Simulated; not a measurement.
Input

```
crystal:
  periodic: [false, false, false]
  atoms:
    - symbol: C
      position_ang: [3.874520, -0.230891, 0.615952]
    - symbol: C
      position_ang: [2.919060, -0.764027, -0.285759]
    - symbol: C
      position_ang: [2.323535, 0.384629, -0.927244]
    - symbol: C
      position_ang: [2.999889, 1.520575, -0.337056]
    - symbol: C
      position_ang: [-1.820307, 1.165622, 0.245354]
    - symbol: C
      position_ang: [-2.824819, 2.227638, -0.046442]
    - symbol: C
      position_ang: [-2.144020, -0.190597, -0.017886]
    - symbol: C
      position_ang: [-1.327266, -1.271146, 0.268051]
    - symbol: C
      position_ang: [-1.803600, -2.700151, -0.039216]
    - symbol: Bi
      position_ang: [1.186585, 0.433626, 1.236130]
    - symbol: F
      position_ang: [-1.810791, -3.415606, 1.082520]
    - symbol: F
      position_ang: [-3.024272, -2.711427, -0.570864]
    - symbol: F
      position_ang: [-0.951620, -3.259301, -0.902647]
    - symbol: "N"
      position_ang: [3.900844, 1.128509, 0.590017]
    - symbol: O
      position_ang: [-0.700026, 1.557171, 0.733132]
    - symbol: O
      position_ang: [-0.146278, -1.275679, 0.784650]
    - symbol: H
      position_ang: [4.534245, -0.790965, 1.283984]
    - symbol: H
      position_ang: [2.706976, -1.814049, -0.497757]
    - symbol: H
      position_ang: [1.650568, 0.385573, -1.789062]
    - symbol: H
      position_ang: [2.862336, 2.575393, -0.593390]
    - symbol: H
      position_ang: [-2.430603, 3.218255, 0.208546]
    - symbol: H
      position_ang: [-3.103748, 2.196126, -1.112733]
    - symbol: H
      position_ang: [-3.748904, 2.033710, 0.522802]
    - symbol: H
      position_ang: [-3.122303, -0.402978, -0.451078]
basis:
  gaussian:
    orbitals: def2-SVP
total_charge: 1
hamiltonian:
  xc: {name: PBE0}
output: {forces: true, orbitals: {seedname: orbitals}}
```

Command:

```sh
dft run input.yaml --threads 8 --pin off --max-ram 13920MiB --events-out events.jsonl --progress --plain --runs-dir runs
```

Geometry: r2SCAN-D4/def2-SVP; core potentials replace the inner electrons of Bi.

Computed with isolated molecule in a Gaussian basis; Kohn-Sham density functional theory, functional PBE0.

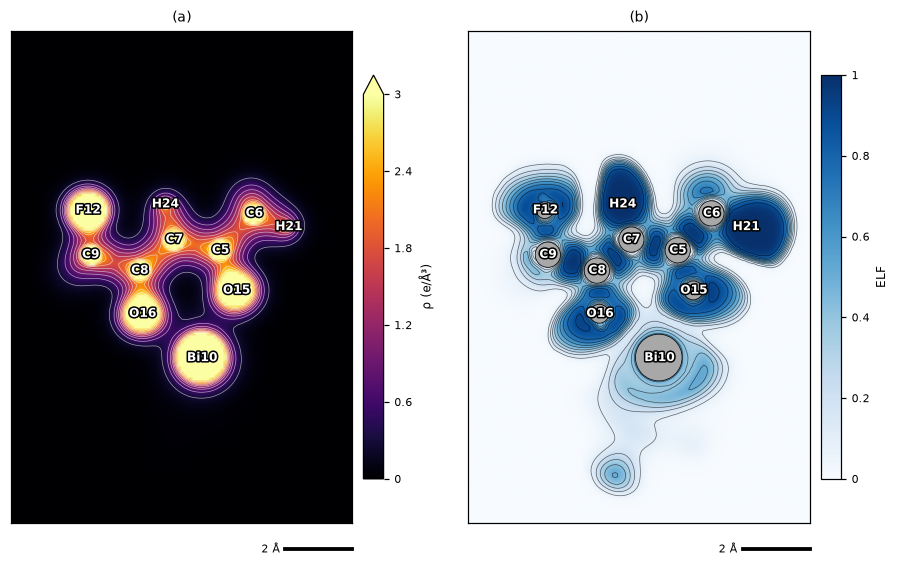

C$_{9}$H$_{8}$BiF$_{3}$NO$_{2}$ (charge +1). (a) electron density; (b) electron localisation function on the plane of atoms C6, C5 and C7. Grey discs cover the atomic cores in the ELF map.

What does the map show?

Answer. The plane passes through C, Bi, F, O and H nuclei.
C–O (1.28 Å): the density is about 2.8 e/Å³ at the midpoint; the ELF peaks at about 0.85 between the atoms (a short, strongly polar bond).
C–F (1.33 Å): ρ at the midpoint is about 2.4 e/Å³; the ELF peaks at about 0.85 between the atoms, as expected for a shared but strongly polarised pair.
C–C (1.38 Å): ρ at the midpoint is about 2.1 e/Å³; the ELF peaks at about 0.95 between the atoms: localised, covalent bonding.
Bi–O (2.21 Å): ρ is about 0.53 e/Å³ halfway; the ELF peaks at about 0.85 in the valence shell of O, 0.6 Å from its nucleus, and drops to about 0.15 between the two atoms.
C–H (1.09 Å): ρ at the midpoint is about 2 e/Å³; the ELF climbs to about 1 towards the hydrogen, as it does in any bond to H; an ordinary covalent bond to hydrogen.
The ELF also peaks beside O16, O15 and F12, away from the bonds: lone-pair regions.

Run time: the run behind this (24 atoms in its input) took 6 s of wall time on 8 threads of Intel Xeon 6975P-C (Granite Rapids). The host was shared, and the program was a development build.
